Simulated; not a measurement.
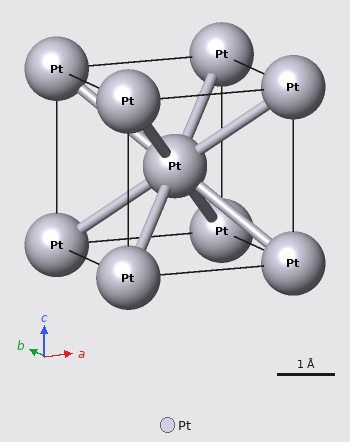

*The structure as given in the input (ball-and-stick view of the cell 2 times as large as that of the calculation, set on its symmetry axes, seen slightly off an axis).*

Near neighbours in the crystal (not all of them lie inside the picture): Pt has 8 Pt at 2.77 Å.

## Run report: Pt, single-point calculation

- system: Pt (Im-3m, 1 atom in the cell)
- method: DFT PBE, scalar-relativistic, plane waves, PAW, no spin polarisation

The structure was built on a prototype by a generator; it need not be a known phase. It belongs to a series of runs on one base structure; here: volume 16.406 Å³/atom.

**Input**
```yaml
crystal:
  lattice:
    - [-1.6007025442, 1.6007025442, 1.6007025442]
    - [1.6007025442, -1.6007025442, 1.6007025442]
    - [1.6007025442, 1.6007025442, -1.6007025442]
  atoms:
    - { symbol: Pt, position: [0.0, 0.0, 0.0] }
basis:
  ecutwfc: 600
  ecutrho_ratio: 5
kpoints:
  mp_grid: { grid: [18, 18, 18] }
hamiltonian:
  xc: pbe
scf:
  occupations: { method: gaussian, width: 0.05 }
output:
  forces: true
  stress: true
  eigenvalues: true
```

Run on 2 threads of an Arm (aarch64) CPU, shared host.

**The program's output**
```
Engine: dft, aarch64-unknown-linux-gnu
Pseudopotentials: kind: paw
Pseudopotential: Pt, paw, valence charge 18, recommended cutoff 420 eV (normal), Pt.paw
Functional definition: PBE
  parameter kappa = 0.804
  parameter beta = 0.06672455060314922
  exchange = pbe_x(kappa = kappa, mu = beta*pi^2/3)
  correlation = pbe_c(beta = beta)
Crystal: 1 atoms, lattice volume = 16.406 Å³
Basis set: ecut = 600 eV, 555 PW (Γ), exchange–correlation on 50×50×50 points (8 copies of the dense FFT grid, shifted against one another)
Bands: 13, of which v1, the nominal top of the filled ones, is band 9 counted from 1 (8 counted from 0)
Symmetry: 48 space group operations
Space group: Im-3m (ITA 229), of the structure as read, at distance tolerance 2.5e-5 Å
k-points: 195 of 5832
Non-local potential: Pt, projectors of the file, l = 0: 3, l = 1: 2, l = 2: 2, l = 3: 1
PAW form: soft (Blöchl's): semilocal exchange-correlation on the pseudo side does not see the compensation charge
PAW one-centre angular grid: Pt, 590 points (default); XC on 64 Gauss nodes
Initial density: superposition of atomic densities (neutral atoms: chi_scale 0, normalization atom), corrected by the library's trained network
Initial wavefunctions: pseudopotential atomic-orbital guess
Functional: x = pbe(κ = 0.804, μ = 0.2195149727645171), c = pbe(β = 0.06672455060314922)
SCF iter   1: F=—  HF=-12522.909928 eV  |F-HF|=—  |Δ(HF+E_count)|=         —  Δρ=3.75e-3  dr2=5.84e-4  ethr=1.77e-3  ⟨swp⟩=5.6  Hψ=13876  notcnv=0
preconditioner: auto → none  [metal: Δε(μ)=0.026 eV  Ē_g=13.230 eV  σ=0.050 eV  W_gap=0.28  n_scr=0 (ndim 8)  ℏωp=29.0 eV  f_vac=0.000  D(μ)=0.67/eV (n_scr^D=0)]
SCF iter   2: F=—  HF=-12522.910492 eV  |F-HF|=—  |Δ(HF+E_count)|=   5.64e-4  Δρ=1.84e-3  dr2=1.16e-4  ethr=3.25e-6  ⟨swp⟩=2.4  Hψ=5471  notcnv=0
SCF iter   3: F=—  HF=-12522.910596 eV  |F-HF|=—  |Δ(HF+E_count)|=   1.04e-4  Δρ=7.00e-4  dr2=2.05e-5  ethr=6.45e-7  ⟨swp⟩=2.1  Hψ=3615  notcnv=0
SCF iter   4: F=—  HF=-12522.910615 eV  |F-HF|=—  |Δ(HF+E_count)|=   1.89e-5  Δρ=4.84e-5  dr2=7.66e-8  ethr=1.14e-7  ⟨swp⟩=2.0  Hψ=3469  notcnv=0
iter 5 did not close the SCF: its close was put off for the readings that it lacked (scf_convergence_deferred on its scf_iter line)
SCF iter   5: F=-12522.910615 eV  HF=-12522.910615 eV  |F-HF|=5.46e-12  |Δ(HF+E_count)|=   1.30e-7  Δρ=8.93e-6  dr2=2.54e-9  ethr=4.26e-10  ⟨swp⟩=2.3  Hψ=3945  notcnv=0
SCF iter   6: F=-12522.910615 eV  HF=-12522.910615 eV  |F-HF|=2.36e-11  |Δ(HF+E_count)|=  3.73e-10  Δρ=8.37e-7  dr2=5.08e-11  ethr=1.41e-11  ⟨swp⟩=1.4  Hψ=8349  notcnv=0
SCF 1 converged in 6 iterations: F = -12522.910615 eV  dr2 = 5.08e-11
  greatest PAW one-centre occupation: 1.000 electrons in one spin orbital (limit 2), on the Pt atom at site 0 (counted from 0), in its partial waves of l = 0
SCF converged after 6 iterations
Free energy (F): -12522.910615 eV
Harris-Foulkes:  -12522.910615 eV  (|F-HF|=2.36e-11)
Internal energy: -12522.909793 eV  (E = F + TS)
E sigma→0 (E₀):  -12522.910204 eV
Entropy (-TS):   -0.000822 eV (-0.822 meV/atom)
Fermi energy:    20.760793 eV
--- Per-component energies (eV) ---
  E_band       = -165.852673
  E_kinetic    = 636.115064
  E_local      = -1572.828545  (includes V_loc(G=0)·N_el)
  E_nonlocal   = 200.043246
  E_hartree    = 580.493765
  E_xc         = -261.027723
  E_vxc        = -301.807660  (∫ρ·V_xc dr)
  E_paw        = -9453.934142  (= ΣΔE_a)
  E_vpaw       = -288.362666  (= ΣTr[D̂ρ^β])
  E_aug_tail   = 0.000044  (compensation charges beyond the density's cutoff)
  E_ewald      = -2651.771502
  E_smearing   = -0.000822  (= −TS)
  E_closure    = -0.000000  (closes the sum)
  Σ components = -12522.910615   (vs F -12522.910615, Δ=0.00e0)
--- Forces (eV/Å), atoms counted from 1 ---
  atom   1  Pt     0.00000000    -0.00000000     0.00000000
  max |Σ_I F_I| component: 2.26e-32 eV/Å
--- Stress (GPa, compression-positive) ---
       -7.952268      -0.000000      -0.000000
        0.000000      -7.952268      -0.000000
        0.000000       0.000000      -7.952268
  P = ⅓ Tr σ = -7.9523 GPa (-79.523 kbar)
--- Band table (eV; the first three rows and the last of 195) ---
  k-point 0: bands = ["-77.2629", "-31.3014", "-31.3014", "-31.3014", "11.5895", "17.4253", "17.4253", "17.4253", "19.7788", "19.7788", "37.7840", "37.7840", "37.7840"]
  k-point 1: bands = ["-77.2621", "-31.3123", "-31.3053", "-31.3013", "11.7114", "17.3791", "17.4261", "17.5208", "19.7189", "19.7819", "37.8377", "37.8647", "37.9570"]
  k-point 2: bands = ["-77.2600", "-31.3437", "-31.3164", "-31.3011", "12.0673", "17.2483", "17.4216", "17.8026", "19.5743", "19.7928", "37.9119", "37.9428", "38.4634"]
  k-point 194: bands = ["-77.2187", "-31.5684", "-31.5684", "-31.5684", "14.9925", "14.9925", "21.2025", "21.2025", "21.2025", "28.3005", "28.3005", "28.3005", "32.9689"]
```

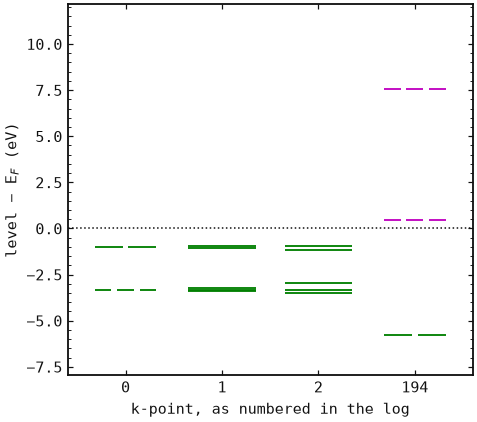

*Kohn–Sham levels near the Fermi level (dotted) at the few k-points that the log prints; levels within 0.02 eV of each other stand side by side.*

The system is metallic on the full mesh.

**Summary**

```json
{"quantity": "outcome", "value": "converged"}
{"quantity": "space group (tolerance 0.01 Å)", "value": "Im-3m (229)"}
{"quantity": "electrons treated", "value": "18"}
{"quantity": "free energy", "value": "−12522.9106 eV"}
{"quantity": "Fermi energy", "value": "20.761 eV"}
{"quantity": "gap on the k-point mesh", "value": "none (metallic)"}
{"quantity": "pressure", "value": "−7.95 GPa"}
{"quantity": "largest force (length of the vector)", "value": "under 0.001 eV/Å"}
{"quantity": "wall time", "value": "1.7 s (CPU time 3.2 s)"}
{"quantity": "peak memory", "value": "0.34 GiB"}
```

**Notes**

Spin–orbit coupling is left out, which matters for Pt. The cell is under a tension of 8.0 GPa at this level, so it is not at its equilibrium volume.
